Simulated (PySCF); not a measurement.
## SiH3: single-point calculation

The run: single-point calculation of SiH3, multiplicity 2. Method and program: M06-L/6-31G*, UKS (PySCF 2.14.0).

The geometry was optimised with PBE0-D4/def2-TZVP.

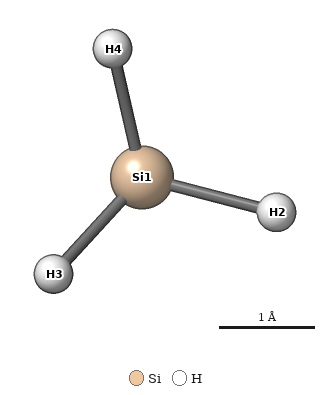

*The structure (ball-and-stick view, seen on its broad side; atoms are numbered from 1 in the order of the input).*

Bond lengths as drawn: H–Si 1.49 Å.

### Input (input.py)
```python
from pyscf import gto, dft

molecule = gto.Mole()
molecule.atom = '''
Si       1.023451      -0.980427       0.771460
H        0.395695      -2.054424      -0.041342
H        0.868760      -1.246063       2.225332
H        2.452324      -0.795917       0.407468
'''
molecule.basis = '6-31g*'
molecule.verbose = 3
molecule.spin = 1
molecule.max_memory = 1860
molecule.build()

mf = dft.UKS(molecule, xc='m06-l')
mf.grids.level = 5
mf.conv_tol = 1e-10
mf.kernel()
if not mf.converged:
    mf = mf.newton().run(mf.mo_coeff, mf.mo_occ)

e_final = mf.e_tot
print('E = %.10f Eh' % e_final)
```

Launch command:
```bash
OMP_NUM_THREADS=1 python input.py
```

### What the program printed
```
[file] SyntaxWarning: invalid escape sequence '\W'
  S = {(paw_set(r)[0], bool(re.search(r"spin_orbit\W+true|paw_fr", str((r.get("files") or {}).get("input") or "")) or re.search("(?i)spin.orbit\W+(value\W+)?(true|yes)|value\W+spin-orbit", json.dumps(r.get("inputs"), default=str)))) for r in records}

WARN: HOMO -0.179018615410774 >= LUMO -0.179018615410774

converged SCF energy = -291.204203418736  <S^2> = 0.75364425  2S+1 = 2.0036409
E = -291.2042034187 Eh
```

### Key numbers

- outcome: converged
- total energy: −291.204203 hartree
- basis functions: 24
- ⟨S²⟩: 0.754
- dipole moment: 0.08 D
- hardware: 1 thread of AMD EPYC (Zen 3), 32 GiB of memory available, shared host
- wall time: 6.9 s
- peak memory: 0.21 GiB
